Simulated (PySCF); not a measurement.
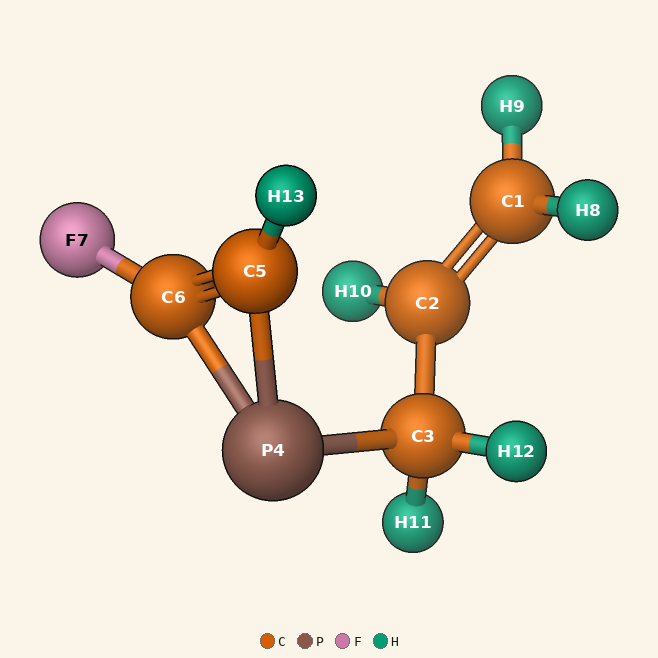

The geometry was computed by an optimisation with GFN2-xTB. No frequency run is at hand to confirm it as a minimum. Method: B3LYP/pcJ-1 indirect spin-spin coupling, non-relativistic, gas phase (PySCF 2.14.0). Isotopes: 13C, 19F, 1H, 31P.

Give the spin–spin coupling constants of these pairs, with the number of bonds between them: P4/C5, P4/C6, C6/F7, C2/P4, P4/H13, P4/F7, C5/F7, P4/H10, F7/H13.

| pair | bonds apart | J (Hz) |
| --- | --- | --- |
| P4, C5 | 1 | −34.8 |
| P4, C6 | 1 | −75.9 |
| C6, F7 | 1 | −551.3 |
| C2, P4 | 2 | −2.1 |
| P4, H13 | 2 | 18.6 |
| P4, F7 | 2 | 82.9 |
| C5, F7 | 2 | −47.6 |
| P4, H10 | 3 | 2.2 |
| F7, H13 | 3 | −3.2 |

Density functionals are unreliable for couplings to fluorine, so those rows may be far off.

The geometry is semi-empirical. Around P such bond lengths and angles can be off by a tenth of an ångström or more and by several degrees, and values that hang on the shape move with them.

The B3LYP/pcJ-1 indirect spin-spin coupling run behind this (13 atoms in its input) needed 1.9 min of wall time on one thread (processor not recorded).
